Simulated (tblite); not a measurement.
Frequency calculation, with input and output: AlH₃ (charge −1)

The run: frequency calculation of AlH₃, charge −1, multiplicity 2, SMILES [AlH3-]. Method and program: GFN2-xTB harmonic vibrations, gas phase (tblite 0.8.0).

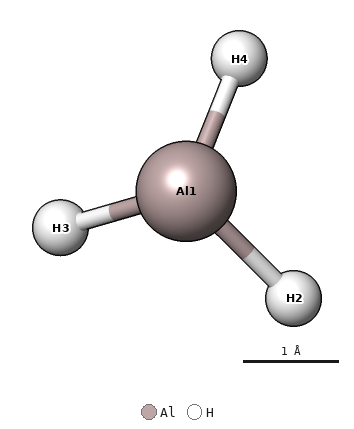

**Figure 1.** The structure as given in the input (ball-and-stick view, seen at a tilt; atoms are numbered from 1 in the order of the input). Sticks mark near contacts.

Input file
```
{"job": {"kind": "ir", "xc": "GFN2-xTB", "basis": "xTB"}, "charge": -1, "multiplicity": 2}
Al     0.016516     0.016634     0.548315
H      1.500100    -0.149225    -0.228619
H     -0.880202    -1.195434    -0.199804
H     -0.595145     1.388574    -0.211947
```

The first line tells a small driver script what to run in tblite; the rest is the geometry in Å.

Run on 1 CPU thread, shared host.

Launch command:
```bash
OMP_NUM_THREADS=1 python <driver script> task.json out
```

The program's output
```
mode    cm-1     km/mol
  1     527.0     53.47
  2     528.3     53.88
  3     871.1    571.55
  4    1074.9   1173.47
  5    1076.4   1174.39
  6    1145.9    267.92
ZPE 31.244  H(298)-E 42.590  G(298)-E -24.247 kJ/mol  S 224.17 J/(mol K)
```

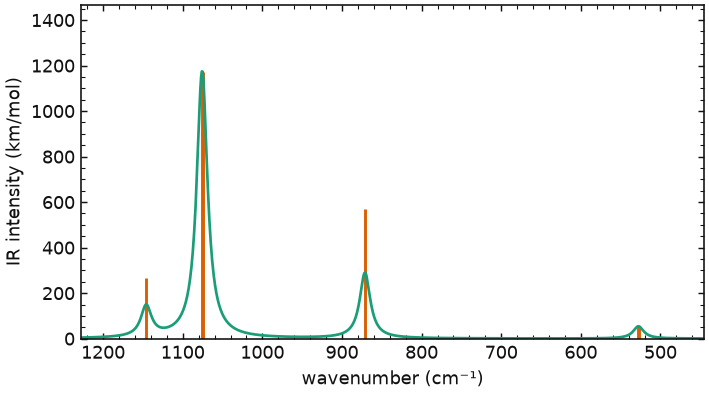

**Figure 2.** Harmonic infrared spectrum, unscaled: sticks (degenerate modes added up, dark ones marked on the axis) with a Lorentzian envelope of 16 cm⁻¹ full width, scaled to the tallest stick. 6 modes from 527 to 1146 cm⁻¹, none imaginary. The strongest line is at 1076 cm⁻¹ (1174 km/mol). All modes, in cm⁻¹ (km/mol): 527 (53), 528 (54), 871 (572), 1075 (1173), 1076 (1174), 1146 (268).

Results in brief

| quantity | value |
| --- | --- |
| outcome | converged |
| total energy | −74.0611 eV |
| zero-point energy | 7.4670 kcal/mol |
| peak memory | 0.48 GiB |

Time and hardware: the GFN2-xTB harmonic vibrations run behind this (4 atoms in its input) took 0.07 s of wall time on one thread of Arm Neoverse V1. The machine was shared with other jobs, which can slow a run.
